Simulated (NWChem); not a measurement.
## Ge2H4SClF: single-point calculation

Ge2H4SClF, computed with SVWN5/pcseg-1, RKS (NWChem 7.3.0).

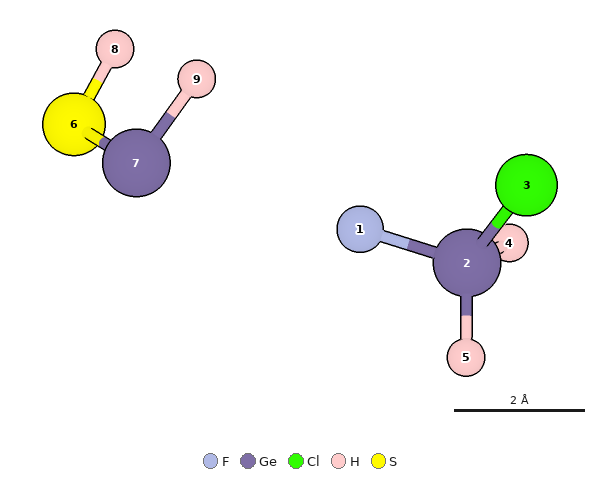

Figure 1. The input geometry (ball-and-stick view, seen at a tilt; atoms are numbered from 1 in the order of the input). Sticks mark near contacts. Bond lengths as drawn: Cl–Ge 2.13 Å, F–Ge 1.73 Å, Ge–H 1.53 to 1.59 Å, Ge–S 2.23 Å and H–S 1.34 Å.

### Input file
```
start sp
title "ClFGe2H4S SVWN5"
memory 2200 mb
charge 0

geometry units angstrom noautosym nocenter noautoz
  F    -0.251980   -0.493280    1.596900
  Ge    0.129920   -0.074480   -0.037200
  Cl   -1.400280    1.259620   -0.690600
  H     0.057620   -1.360780   -0.859100
  H     1.464720    0.668920   -0.010000
  S    -1.123460   -3.475510    5.720010
  Ge   -0.986920   -1.369360    5.014680
  H    -2.251850   -3.860150    5.103370
  H    -2.322250   -1.464370    4.148470
end

basis spherical bse
  * library pcseg-1
end

dft
  xc slater vwn_5
  grid fine
  convergence energy 1e-08
  maxiter 100
  mulliken
  noprint "final vectors analysis"
end

task dft energy
```

Run on 1 thread of Intel Xeon (Sapphire Rapids), 16 GiB of memory available, shared host.

Launched with:
```bash
nwchem sp.nw > sp.out
```

### Output
```
Northwest Computational Chemistry Package (NWChem) 7.3.0
             --------------------------------------------------------

           Job information
           ---------------

    nwchem branch   = 7.3.0
    use scalapack   = T
    input           = sp.nw
    prefix          = sp.
    data base       = ./sp.db
    status          = startup
    nproc           =        1

           Memory information
           ------------------

    heap     =     72089594 doubles =      550.0 Mbytes
    stack    =     72089599 doubles =      550.0 Mbytes
    global   =    144179200 doubles =     1100.0 Mbytes (distinct from heap & stack)
    total    =    288358393 doubles =     2200.0 Mbytes
    verify   = yes
    hardfail = no

           Directory information
           ---------------------

  0 permanent = .
  0 scratch   = .

                                NWChem Input Module
                                -------------------

                                  ClFGe2H4S SVWN5
                                  ---------------

 Scaling coordinates for geometry "geometry" by  1.889725989
 (inverse scale =  0.529177249)

                             Geometry "geometry" -> ""
                             -------------------------

 Output coordinates in angstroms (scale by  1.889725989 to convert to a.u.)

  No.       Tag          Charge          X              Y              Z
 ---- ---------------- ---------- -------------- -------------- --------------
    1 F                    9.0000    -0.25198000    -0.49328000     1.59690000
    2 Ge                  32.0000     0.12992000    -0.07448000    -0.03720000
    3 Cl                  17.0000    -1.40028000     1.25962000    -0.69060000
    4 H                    1.0000     0.05762000    -1.36078000    -0.85910000
    5 H                    1.0000     1.46472000     0.66892000    -0.01000000
    6 S                   16.0000    -1.12346000    -3.47551000     5.72001000
    7 Ge                  32.0000    -0.98692000    -1.36936000     5.01468000
    8 H                    1.0000    -2.25185000    -3.86015000     5.10337000
    9 H                    1.0000    -2.32225000    -1.46437000     4.14847000

      Atomic Mass
      -----------

      F                 18.998400
      Ge                73.921900
      Cl                34.968850
      H                  1.007825
      S                 31.972070

 Effective nuclear repulsion energy (a.u.)     710.6154992919

            Nuclear Dipole moment (a.u.)
            ----------------------------
        X                 Y               Z
 ---------------- ---------------- ----------------
  -140.8293726551  -171.6880311309   494.7570223302

            XYZ format geometry
            -------------------
     9
 geometry
 F                    -0.25198000    -0.49328000     1.59690000
 Ge                    0.12992000    -0.07448000    -0.03720000
 Cl                   -1.40028000     1.25962000    -0.69060000
 H                     0.05762000    -1.36078000    -0.85910000
 H                     1.46472000     0.66892000    -0.01000000
 S                    -1.12346000    -3.47551000     5.72001000
 Ge                   -0.98692000    -1.36936000     5.01468000
 H                    -2.25185000    -3.86015000     5.10337000
 H                    -2.32225000    -1.46437000     4.14847000

 ==============================================================================
                                internuclear distances
 ------------------------------------------------------------------------------
       center one      |      center two      | atomic units |  angstroms
 ------------------------------------------------------------------------------
    2 Ge               |   1 F                |     3.26847  |     1.72960
    3 Cl               |   2 Ge               |     4.03016  |     2.13267
    4 H                |   2 Ge               |     2.88783  |     1.52817
    5 H                |   2 Ge               |     2.88768  |     1.52810
    7 Ge               |   6 S                |     4.20522  |     2.22531
    8 H                |   6 S                |     2.53636  |     1.34218
    9 H                |   7 Ge               |     3.01318  |     1.59451
 ------------------------------------------------------------------------------
                         number of included internuclear distances:          7
 ==============================================================================

 ==============================================================================
                                 internuclear angles
 ------------------------------------------------------------------------------
        center 1       |       center 2       |       center 3       |  degrees
 ------------------------------------------------------------------------------
    1 F                |   2 Ge               |   3 Cl               |   106.41
    1 F                |   2 Ge               |   4 H                |   107.09
    1 F                |   2 Ge               |   5 H                |   107.09
    3 Cl               |   2 Ge               |   4 H                |   109.14
    3 Cl               |   2 Ge               |   5 H                |   109.14
    4 H                |   2 Ge               |   5 H                |   117.41
    7 Ge               |   6 S                |   8 H                |   100.21
    6 S                |   7 Ge               |   9 H                |    93.69
 ------------------------------------------------------------------------------
                            number of included internuclear angles:          8
 ==============================================================================

 Summary of "ao basis" -> "" (spherical)
 ------------------------------------------------------------------------------
       Tag                 Description            Shells   Functions and Types
 ---------------- ------------------------------  ------  ---------------------
 *                          pcseg-1                   on all atoms

                                 NWChem DFT Module
                                 -----------------

                                  ClFGe2H4S SVWN5

                      Basis "ao basis" -> "ao basis" (spherical)
                      -----
  [basis functions not shown]

 Summary of "ao basis" -> "ao basis" (spherical)
 ------------------------------------------------------------------------------
       Tag                 Description            Shells   Functions and Types
 ---------------- ------------------------------  ------  ---------------------
 F                          pcseg-1                  6       14   3s2p1d
 Ge                         pcseg-1                 11       27   5s4p2d
 Cl                         pcseg-1                  8       18   4s3p1d
 H                          pcseg-1                  3        5   2s1p
 S                          pcseg-1                  8       18   4s3p1d

 Summary of "ao basis" -> "ao basis" (spherical)
 ------------------------------------------------------------------------------
       Tag                 Description            Shells   Functions and Types
 ---------------- ------------------------------  ------  ---------------------
 F                          pcseg-1                  6       14   3s2p1d
 Ge                         pcseg-1                 11       27   5s4p2d
 Cl                         pcseg-1                  8       18   4s3p1d
 H                          pcseg-1                  3        5   2s1p
 S                          pcseg-1                  8       18   4s3p1d

  Caching 1-el integrals
  itol2e modified to match energy
  convergence criterion.
  tol_rho modified to match energy
  convergence criterion.

            General Information
            -------------------
          SCF calculation type: DFT
          Wavefunction type:  closed shell.
          No. of atoms     :     9
          No. of electrons :   110
           Alpha electrons :    55
            Beta electrons :    55
          Charge           :     0
          Spin multiplicity:     1
          Use of symmetry is: off; symmetry adaption is: off
          Maximum number of iterations: 100
          AO basis - number of functions:   124
                     number of shells:    56
          Convergence on energy requested:  1.00D-08
          Convergence on density requested:  1.00D-05
          Convergence on gradient requested:  5.00D-04

              XC Information
              --------------
                        Slater Exchange Functional  1.000 local
                      VWN V Correlation Functional  1.000 local

             Grid Information
             ----------------
          Grid used for XC integration:  fine
          Radial quadrature: Mura-Knowles
          Angular quadrature: Lebedev.
          Tag              B.-S. Rad. Rad. Pts. Rad. Cut. Ang. Pts.
          ---              ---------- --------- --------- ---------
          F                   0.50       70          13.0       590
          Ge                  1.25      140          16.0       974
          Cl                  1.00      123          17.0       770
          H                   0.35       60          17.0       590
          S                   1.00      123          17.0       770
          Grid pruning is: on
          Number of quadrature shells:   836
          Spatial weights used:  Erf1

          Convergence Information
          -----------------------
          Convergence aids based upon iterative change in
          total energy or number of iterations.
          Levelshifting, if invoked, occurs when the
          HOMO/LUMO gap drops below (HL_TOL):  1.00D-02
          DIIS, if invoked, will attempt to extrapolate
          using up to (NFOCK): 10 stored Fock matrices.

                    Damping( 0%)  Levelshifting(0.5)       DIIS
                  --------------- ------------------- ---------------
          dE  on:    start            ASAP                start
          dE off:    2 iters        100 iters           100 iters

      Screening Tolerance Information
      -------------------------------
          Density screening/tol_rho:  1.00D-11
          AO Gaussian exp screening on grid/accAOfunc:  18
          CD Gaussian exp screening on grid/accCDfunc:  20
          XC Gaussian exp screening on grid/accXCfunc:  20
          Schwarz screening/accCoul:  1.00D-09

      Superposition of Atomic Density Guess
      -------------------------------------

 Sum of atomic energies:       -5108.29320821

      Non-variational initial energy
      ------------------------------

 Total energy =   -5109.074824
 1-e energy   =   -8533.051207
 2-e energy   =    2713.360883
 HOMO         =      -0.241841
 LUMO         =      -0.062495

   Time after variat. SCF:      2.1

     ---------------------------------------------
      Total Density - Mulliken Population Analysis
     ---------------------------------------------

    Atom       Charge   Shell Charges
 -----------   ------   -------------------------------------------------------
    1 F    9     9.71   2.00  0.97  0.99  3.62  2.13  0.00
    2 Ge  32    30.86   2.00  2.00  2.00  0.82  0.39  6.00  5.98  0.84  0.65 10.02  0.17
    3 Cl  17    17.43   2.00  2.00  1.22  0.72  5.99  3.94  1.55  0.01
    4 H    1     1.00   0.70  0.29  0.01
    5 H    1     1.00   0.70  0.29  0.01
    6 S   16    16.47   2.00  2.00  1.18  0.65  5.99  3.35  1.26  0.03
    7 Ge  32    31.66   2.00  2.00  2.00  1.09  0.82  6.00  5.98  0.74  0.92 10.02  0.09
    8 H    1     0.76   0.60  0.14  0.02
    9 H    1     1.11   0.74  0.36  0.01
   Time prior to 1st pass:      2.1

 Grid_pts file          = ./sp.gridpts.0
 Record size in doubles =  12289        No. of grid_pts per rec  =   3070
 Max. records in memory =    293        Max. recs in file   = *********

           Memory utilization after 1st SCF pass:
           Heap Space remaining (MW):       34.92            34920426
          Stack Space remaining (MW):       72.09            72088724

   convergence    iter        energy       DeltaE   RMS-Dens  Diis-err    time
 ---------------- ----- ----------------- --------- --------- ---------  ------
 d= 0,ls=0.0,diis     1  -5104.2900145101 -5.81D+03  1.93D-02  1.47D+00     6.1
 d= 0,ls=0.0,diis     2  -5103.9334179005  3.57D-01  1.32D-02  4.67D+00     9.5
 d= 0,ls=0.0,diis     3  -5104.4031479040 -4.70D-01  4.03D-03  2.73D-01    13.0
 d= 0,ls=0.0,diis     4  -5104.4228797891 -1.97D-02  2.16D-03  4.98D-02    17.2
 d= 0,ls=0.0,diis     5  -5104.4302841063 -7.40D-03  6.77D-04  3.00D-03    21.1
  Resetting Diis
 d= 0,ls=0.0,diis     6  -5104.4306906727 -4.07D-04  3.01D-04  6.80D-04    24.5
 d= 0,ls=0.0,diis     7  -5104.4307998578 -1.09D-04  3.10D-04  1.27D-04    28.0
 d= 0,ls=0.0,diis     8  -5104.4306836979  1.16D-04  2.28D-04  7.99D-04    31.3
 d= 0,ls=0.0,diis     9  -5104.4308211252 -1.37D-04  1.85D-05  3.09D-06    34.8
 d= 0,ls=0.0,diis    10  -5104.4308216467 -5.21D-07  3.98D-06  2.15D-07    38.4
 d= 0,ls=0.0,diis    11  -5104.4308216777 -3.10D-08  9.24D-07  1.18D-08    41.6
 d= 0,ls=0.0,diis    12  -5104.4308216794 -1.68D-09  2.64D-07  1.24D-09    44.8

         Total DFT energy =    -5104.430821679391
      One electron energy =    -8533.929411696048
           Coulomb energy =     2932.964372870570
    Exchange-Corr. energy =     -214.081282145814
 Nuclear repulsion energy =      710.615499291902

 Numeric. integr. density =      109.999998969054

     Total iterative time =     42.8s

     ---------------------------------------------
      Total Density - Mulliken Population Analysis
     ---------------------------------------------

    Atom       Charge   Shell Charges
 -----------   ------   -------------------------------------------------------
    1 F    9     9.39   1.99  0.93  1.01  3.40  2.05  0.01
    2 Ge  32    31.53   2.00  2.00  1.99  1.07  0.25  6.00  5.97  1.27  0.68  9.98  0.33
    3 Cl  17    17.19   2.00  1.99  1.28  0.67  5.98  3.83  1.42  0.02
    4 H    1     0.94   0.70  0.22  0.01
    5 H    1     0.93   0.70  0.22  0.01
    6 S   16    16.17   2.00  1.99  1.25  0.61  5.98  3.25  1.05  0.05
    7 Ge  32    32.00   2.00  2.00  2.00  1.28  0.65  6.00  5.97  1.01  0.98  9.98  0.15
    8 H    1     0.84   0.69  0.14  0.02
    9 H    1     0.99   0.70  0.29  0.01

     -------------------------------------------
      Total Density - Lowdin Population Analysis
     -------------------------------------------

    Atom       Charge   Shell Charges
 -----------   ------   -------------------------------------------------------
    1 F    9     9.18   1.99  0.92  0.84  3.29  2.14  0.01
    2 Ge  32    31.83   2.00  1.99  1.91  0.75  0.40  5.99  5.79  1.35  0.97  9.87  0.80
    3 Cl  17    17.00   2.00  1.96  1.05  0.75  5.91  3.53  1.78  0.02
    4 H    1     0.99   0.61  0.36  0.02
    5 H    1     0.99   0.61  0.36  0.02
    6 S   16    16.00   2.00  1.95  1.00  0.65  5.90  2.94  1.51  0.06
    7 Ge  32    32.04   2.00  2.00  1.95  1.03  0.69  5.99  5.78  1.16  1.20  9.87  0.38
    8 H    1     0.94   0.62  0.26  0.06
    9 H    1     1.04   0.62  0.40  0.02

 center of mass
 --------------
 x =  -1.24040075 y =  -1.50372837 z =   4.49329195

 moments of inertia (a.u.)
 ------------------
        7585.897799104762        -191.369124681596         698.791388076549
        -191.369124681596        6298.121490529089        2725.585128735071
         698.791388076549        2725.585128735071        1956.449301812309

     Multipole analysis of the density
     ---------------------------------

     L   x y z        total         alpha         beta         nuclear
     -   - - -        -----         -----         ----         -------
     0   0 0 0     -0.000000    -55.000000    -55.000000    110.000000

     1   1 0 0      0.325011     70.577192     70.577192   -140.829373
     1   0 1 0     -0.124268     85.781881     85.781881   -171.688031
     1   0 0 1     -0.972276   -247.864649   -247.864649    494.757022

     2   2 0 0    -49.019576   -200.242327   -200.242327    351.465079
     2   1 1 0      2.806344   -158.470629   -158.470629    319.747602
     2   1 0 1     -3.499574    479.837844    479.837844   -963.175262
     2   0 2 0    -51.918018   -565.111318   -565.111318   1078.304617
     2   0 1 1      4.430470   1045.361354   1045.361354  -2086.292238
     2   0 0 2    -60.296316  -2535.778182  -2535.778182   5011.260049

 Task  times  cpu:       44.8s     wall:       44.8s
 Total times  cpu:       44.9s     wall:       44.9s
```

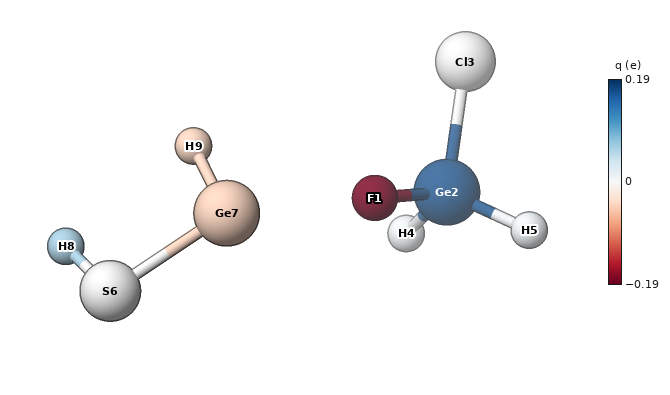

Figure 2. Löwdin charges, as the colour of each atom (ball-and-stick view, seen at a tilt; atoms are numbered from 1 in the order of the input). By element: F −0.18, Ge −0.04 to +0.17, Cl 0.00, H −0.04 to +0.06 and S 0.00 e.

### Results in brief

| quantity | value |
| --- | --- |
| outcome | converged |
| total energy | −5104.430822 hartree |
| basis functions | 124 |
| dipole moment | 2.62 D |
| wall time | 46 s |
| peak memory | 0.12 GiB |
